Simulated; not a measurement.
Geometry relaxation of GeBNH₅Cl (part 1 of 2)

The run: geometry relaxation of GeBNH₅Cl. Method and program: RKS LDA/def2-SVP.

It belongs to a series of runs on one base structure; here: end point A relaxed. Figures and captions count atoms from 1; the log counts them from 0 in places.

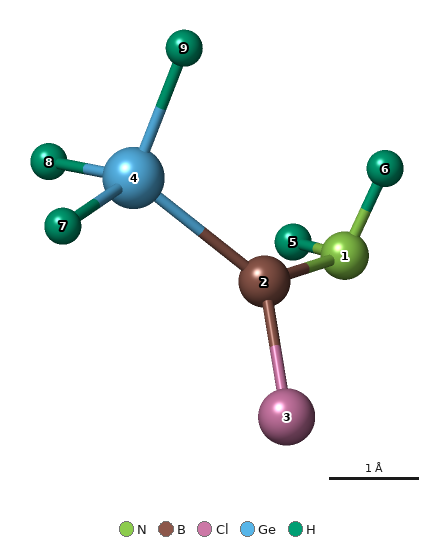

Fig. 1: The structure as given in the input (ball-and-stick view, seen at a tilt; atoms are numbered from 1 in the order of the input). Sticks mark near contacts.

**Input file**
```yaml
crystal:
  periodic: [false, false, false]
  atoms:
    - { symbol: "N", position_ang: [0.5059, 1.5275, -0.7373] }
    - { symbol: B, position_ang: [0.8111, 0.2644, -0.0569] }
    - { symbol: Cl, position_ang: [2.5434, -0.1186, 0.3069] }
    - { symbol: Ge, position_ang: [-0.5601, -1.0338, 0.4503] }
    - { symbol: H, position_ang: [-0.0569, 1.3173, -1.6403] }
    - { symbol: H, position_ang: [-0.2135, 2.0923, -0.1283] }
    - { symbol: H, position_ang: [0.0318, -2.2763, 1.1443] }
    - { symbol: H, position_ang: [-1.3529, -1.4758, -0.8285] }
    - { symbol: H, position_ang: [-1.6202, -0.3433, 1.4728] }
basis:
  gaussian: { orbitals: def2-SVP }
hamiltonian:
  xc: lda
relax:
  f_tol: 0.02
  max_steps: 50
```

Machine: 2 threads of INTEL XEON PLATINUM @ 2.10GHz (Emerald Rapids), 24 GiB of memory available, shared host.

Launch command:
```bash
dft run input.yaml --threads 2 --pin off --max-ram 3072MiB --backend cpu --events-out ev --progress --plain --runs-dir out
```

**The program's output**
```
The last accepted step is kept in [file] (removed where the run ends without a failure and the disk answers)
Engine: dft, x86_64-unknown-linux-gnu
Functional definition: SPW92
  exchange = slater_x
  correlation = pw_c
1162 factors; their error is unknown
mean field evaluation 1: about -71121.6463 eV, gradient 6.2e1 eV
mean field evaluation 2: about -71068.6329 eV, gradient 1.3e2 eV
mean field evaluation 4: about -71128.9934 eV, gradient 1.3e1 eV
mean field evaluation 8: about -71129.5037 eV, gradient 8.0e-2 eV
mean field evaluation 16: about -71129.4372 eV, gradient 1.1e-4 eV
mean field -71129.43717778 eV, -2613.9586030192 hartree, gradient 1.6e-5 eV, S^2 0.000000; 0 other end points of the search recorded, 0 dependent functions left out
the calculation of the forces begins
reference -71129.43721201 eV, -2613.9586042773 hartree; 33, 33 occupied and 70, 70 virtual orbitals, 1162 factors
relax step   1: F+E_penalty+E_count = -71129.43717778 eV  Δ(F+E_penalty+E_count) = +0.000e0 eV  max|allowed force component| = 1.852e0 eV/Å  Δτ_max = 0.0000 Å  (28 SCF iters, accepted)
these checks for a lower state are left out or cut short: starts, cluster_reference, orbital_swaps, neighbouring_geometries, increment
1162 factors; their error is unknown
mean field -71129.69462467 eV, -2613.9680640180 hartree, gradient 1.0e-5 eV, S^2 0.000000; 0 other end points of the search recorded, 0 dependent functions left out
[... from here on the field's lines of each further geometry are left out, up to the last ...]
relax step   2: F+E_penalty+E_count = -71129.69462467 eV  Δ(F+E_penalty+E_count) = -2.574e-1 eV  max|allowed force component| = 9.949e-1 eV/Å  Δτ_max = 0.1202 Å  (29 SCF iters, accepted)
relax step   3: F+E_penalty+E_count = -71129.73022060 eV  Δ(F+E_penalty+E_count) = -3.560e-2 eV  max|allowed force component| = 3.530e-1 eV/Å  Δτ_max = 0.0221 Å  (29 SCF iters, accepted)
relax step   4: F+E_penalty+E_count = -71129.74084430 eV  Δ(F+E_penalty+E_count) = -1.062e-2 eV  max|allowed force component| = 1.203e-1 eV/Å  Δτ_max = 0.0569 Å  (29 SCF iters, accepted)
relax step   5: F+E_penalty+E_count = -71129.77783820 eV  Δ(F+E_penalty+E_count) = -3.699e-2 eV  max|allowed force component| = 1.016e0 eV/Å  Δτ_max = 0.1960 Å  (33 SCF iters, accepted)
relax step   6: F+E_penalty+E_count = -71129.97525100 eV  Δ(F+E_penalty+E_count) = -1.974e-1 eV  max|allowed force component| = 1.123e0 eV/Å  Δτ_max = 0.2000 Å  (34 SCF iters, accepted)
relax step   7: F+E_penalty+E_count = -71130.24286758 eV  Δ(F+E_penalty+E_count) = -2.676e-1 eV  max|allowed force component| = 1.184e0 eV/Å  Δτ_max = 0.1945 Å  (34 SCF iters, accepted)
relax step   8: F+E_penalty+E_count = -71130.48906521 eV  Δ(F+E_penalty+E_count) = -2.462e-1 eV  max|allowed force component| = 1.810e0 eV/Å  Δτ_max = 0.2000 Å  (34 SCF iters, accepted)
relax step   9: F+E_penalty+E_count = -71130.64045683 eV  Δ(F+E_penalty+E_count) = -1.514e-1 eV  max|allowed force component| = 1.085e0 eV/Å  Δτ_max = 0.1794 Å  (27 SCF iters, accepted)
relax step  10: F+E_penalty+E_count = -71130.73658380 eV  Δ(F+E_penalty+E_count) = -9.613e-2 eV  max|allowed force component| = 1.583e0 eV/Å  Δτ_max = 0.1948 Å  (27 SCF iters, accepted)
relax step  11: F+E_penalty+E_count = -71130.81770555 eV  Δ(F+E_penalty+E_count) = -8.112e-2 eV  max|allowed force component| = 7.439e-1 eV/Å  Δτ_max = 0.2000 Å  (34 SCF iters, accepted)
relax step  12: F+E_penalty+E_count = -71130.88600398 eV  Δ(F+E_penalty+E_count) = -6.830e-2 eV  max|allowed force component| = 1.581e-1 eV/Å  Δτ_max = 0.1996 Å  (33 SCF iters, accepted)
relax step  13: F+E_penalty+E_count = -71130.90327803 eV  Δ(F+E_penalty+E_count) = -1.727e-2 eV  max|allowed force component| = 9.709e-2 eV/Å  Δτ_max = 0.1569 Å  (27 SCF iters, accepted)
relax step  14: F+E_penalty+E_count = -71130.90589778 eV  Δ(F+E_penalty+E_count) = -2.620e-3 eV  max|allowed force component| = 1.686e-1 eV/Å  Δτ_max = 0.1468 Å  (27 SCF iters, accepted)
relax step  15: F+E_penalty+E_count = -71130.90935130 eV  Δ(F+E_penalty+E_count) = -3.454e-3 eV  max|allowed force component| = 8.934e-2 eV/Å  Δτ_max = 0.0193 Å  (28 SCF iters, accepted)
relax step  16: F+E_penalty+E_count = -71130.91148971 eV  Δ(F+E_penalty+E_count) = -2.138e-3 eV  max|allowed force component| = 4.285e-2 eV/Å  Δτ_max = 0.0519 Å  (28 SCF iters, accepted)
relax step  17: F+E_penalty+E_count = -71130.91222631 eV  Δ(F+E_penalty+E_count) = -7.366e-4 eV  max|allowed force component| = 3.821e-2 eV/Å  Δτ_max = 0.0476 Å  (28 SCF iters, accepted)
relax step  18: F+E_penalty+E_count = -71130.91257367 eV  Δ(F+E_penalty+E_count) = -3.474e-4 eV  max|allowed force component| = 3.751e-2 eV/Å  Δτ_max = 0.0460 Å  (28 SCF iters, accepted)
relax step  19: F+E_penalty+E_count = -71130.91264681 eV  Δ(F+E_penalty+E_count) = -7.314e-5 eV  max|allowed force component| = 3.466e-2 eV/Å  Δτ_max = 0.0124 Å  (28 SCF iters, accepted)
the calculation of the forces begins
reference -71130.91277046 eV, -2614.0128300499 hartree; 33, 33 occupied and 70, 70 virtual orbitals, 1162 factors
relax step  20: F+E_penalty+E_count = -71130.91273600 eV  Δ(F+E_penalty+E_count) = -8.920e-5 eV  max|allowed force component| = 5.357e-3 eV/Å  Δτ_max = 0.0030 Å  (22 SCF iters, accepted)
1162 factors; their error is unknown
mean field evaluation 160: about -71094.9969 eV, gradient 1.2e2 eV
```

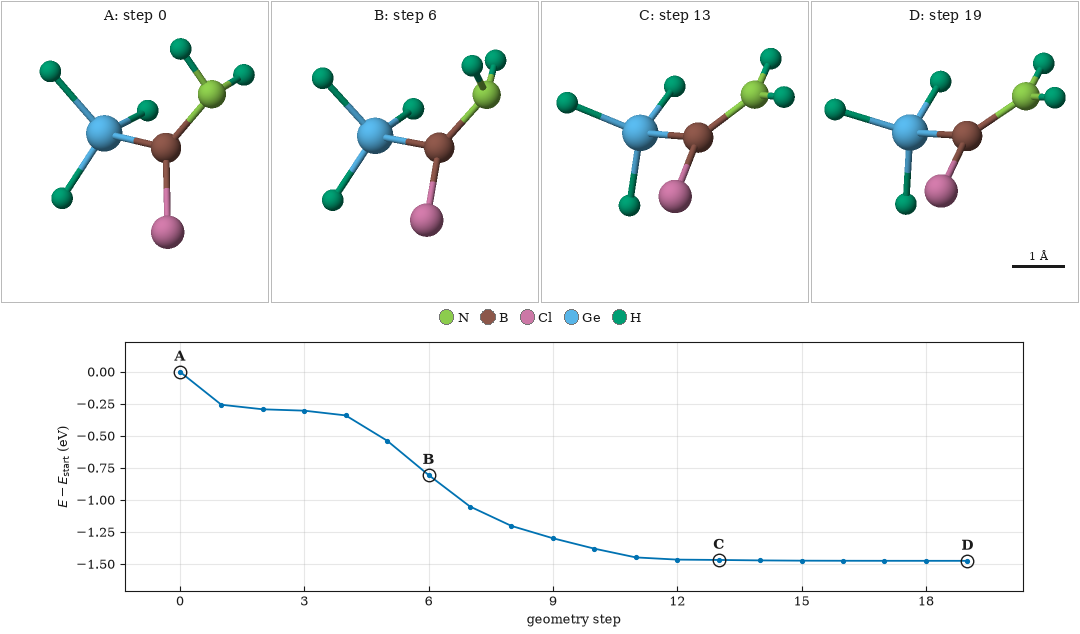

Fig. 2: Frames of the relaxation (ball-and-stick view, seen at a tilt) above the curves, on which the letters mark them (the first geometry is step 0 here and step 1 in the log).

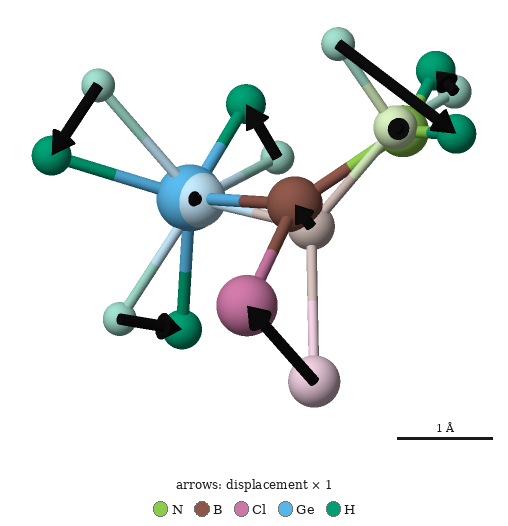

Fig. 3: Start (faint) and end (solid) with the displacements as black arrows, at true length (ball-and-stick view, seen at a tilt). The two geometries are laid on each other by the best rigid fit. Over 19 geometry steps the energy falls by 1.476 eV. The largest force component goes from 1.9 to 0.0054 eV/Å. The atom that moves furthest after the best rigid fit is H6 (1.60 Å). Largest moves by element: H 1.60 Å, Cl 1.24 Å, B 0.30 Å, N 0.28 Å, Ge 0.13 Å. Among the contacts that change: B2–Ge4 1.955 → 2.043 Å, N1–B2 1.467 → 1.385 Å, Ge4–H9 1.627 → 1.546 Å, N1–H6 1.099 → 1.026 Å. Among the angles that change: B2–N1–H6 108.8° → 122.4°, B2–N1–H5 109.1° → 122.7°, H5–N1–H6 102.8° → 115.0°. (Atoms are counted from 1 in the order of the input.)

```
mean field -71130.91273600 eV, -2614.0128287838 hartree, gradient 1.5e-5 eV, S^2 0.000000; 1 other end points of the search recorded, 0 dependent functions left out
the calculation of the forces begins
reference -71130.91277046 eV, -2614.0128300499 hartree; 33, 33 occupied and 70, 70 virtual orbitals, 1162 factors
Total energy: -71130.91277046 eV, -2614.0128300499 hartree
Atom 0 at     0.415079     1.333669    -0.897640 Å, force     0.001530     0.000940     0.000555 eV/Å
Atom 1 at     0.622992     0.434381     0.135112 Å, force    -0.004712    -0.005357     0.001304 eV/Å
Atom 2 at     2.025032     0.656866     1.185542 Å, force     0.001527     0.000702     0.000643 eV/Å
Atom 3 at    -0.645219    -1.131918     0.469704 Å, force     0.002414     0.002355     0.000188 eV/Å
Atom 4 at    -0.376734     1.261539    -1.541222 Å, force    -0.000846    -0.000024    -0.000683 eV/Å
Atom 5 at     1.045865     2.123251    -1.073488 Å, force     0.000215     0.001353    -0.001339 eV/Å
Atom 6 at     0.087843    -2.489395     0.371395 Å, force    -0.000677     0.000279    -0.000040 eV/Å
Atom 7 at    -1.815382    -1.168362    -0.548229 Å, force     0.000347    -0.000001    -0.000125 eV/Å
Atom 8 at    -1.270876    -1.066330     1.881825 Å, force     0.000202    -0.000247    -0.000504 eV/Å
Dipole moment:    -0.077176     0.403046    -0.448539 e Å
```

**Trajectory as extended XYZ (Å, eV, eV/Å), 20 frames, from step=1 to step=20**
```
9
Properties=species:S:1:pos:R:3:forces:R:3 step=1 energy=-71129.43718
N     0.5059    1.5275   -0.7373   -1.8523   0.1743   0.0879
B     0.8111    0.2644   -0.0569    1.5565   1.4985  -0.6151
Cl    2.5434   -0.1186    0.3069   -1.0247   0.2847  -0.2331
Ge   -0.5601   -1.0338    0.4503   -1.4110  -0.6524   0.8557
H    -0.0569    1.3173   -1.6403    0.8696   0.3324   1.4701
H    -0.2135    2.0923   -0.1283    1.3678  -1.1194  -1.1904
H     0.0318   -2.2763    1.1443   -0.1550  -0.1398   0.0336
H    -1.3529   -1.4758   -0.8285    0.0514   0.0739   0.2942
H    -1.6202   -0.3433    1.4728    0.5977  -0.4522  -0.7027
9
Properties=species:S:1:pos:R:3:forces:R:3 step=2 energy=-71129.69463
N     0.5284    1.5654   -0.7493   -0.8560  -0.1710   0.1296
B     0.8154    0.3088   -0.0798    0.9949   0.5139  -0.1760
Cl    2.5294   -0.0421    0.2780   -0.5653   0.0842  -0.0938
Ge   -0.5485   -1.0704    0.4794   -0.4439  -0.3683   0.1116
H    -0.0212    1.3678   -1.6201    0.3095   0.1104   0.3921
H    -0.1634    2.1044   -0.1675    0.4727  -0.2799  -0.3466
H    -0.0493   -2.3574    1.1800    0.0261   0.0878  -0.0470
H    -1.3976   -1.5047   -0.7467    0.0491  -0.0123  -0.0240
H    -1.6046   -0.4182    1.4089    0.0129   0.0352   0.0541
9
Properties=species:S:1:pos:R:3:forces:R:3 step=3 energy=-71129.73022
N     0.5206    1.5576   -0.7497   -0.0823  -0.1805   0.0391
B     0.8312    0.3149   -0.0846    0.3530   0.0906  -0.0053
Cl    2.5241   -0.0270    0.2794   -0.2185   0.0199  -0.0190
Ge   -0.5700   -1.0732    0.4785   -0.0400  -0.0878  -0.0479
H    -0.0252    1.3625   -1.6044   -0.0025  -0.0011  -0.0879
H    -0.1432    2.0962   -0.1713    0.0047   0.1254   0.0724
H    -0.0478   -2.3494    1.1724    0.0120   0.0012   0.0030
H    -1.3966   -1.5156   -0.7595    0.0071   0.0059   0.0102
H    -1.6044   -0.4124    1.4221   -0.0335   0.0264   0.0355
9
Properties=species:S:1:pos:R:3:forces:R:3 step=4 energy=-71129.74084
N     0.5172    1.5478   -0.7630   -0.1168  -0.0465   0.0514
B     0.8361    0.3214   -0.0768   -0.0010  -0.0807  -0.1166
Cl    2.5146   -0.0213    0.2929    0.0236   0.0340   0.0901
Ge   -0.5732   -1.0799    0.4742    0.0446   0.0262  -0.0473
H    -0.0612    1.3461   -1.5952   -0.0509  -0.0114   0.0202
H    -0.0989    2.1320   -0.1719    0.1203   0.0876  -0.0196
H    -0.0431   -2.3530    1.1678   -0.0002  -0.0093   0.0068
H    -1.3948   -1.5216   -0.7658   -0.0046   0.0021   0.0025
H    -1.6080   -0.4178    1.4208   -0.0150  -0.0022   0.0125
```

Timing: the LDA/def2-SVP relaxation behind this (9 atoms in its input) took 19 s of wall time on 2 threads of Intel Xeon Platinum 8581C (Emerald Rapids). The machine was shared, and the program was a development build.
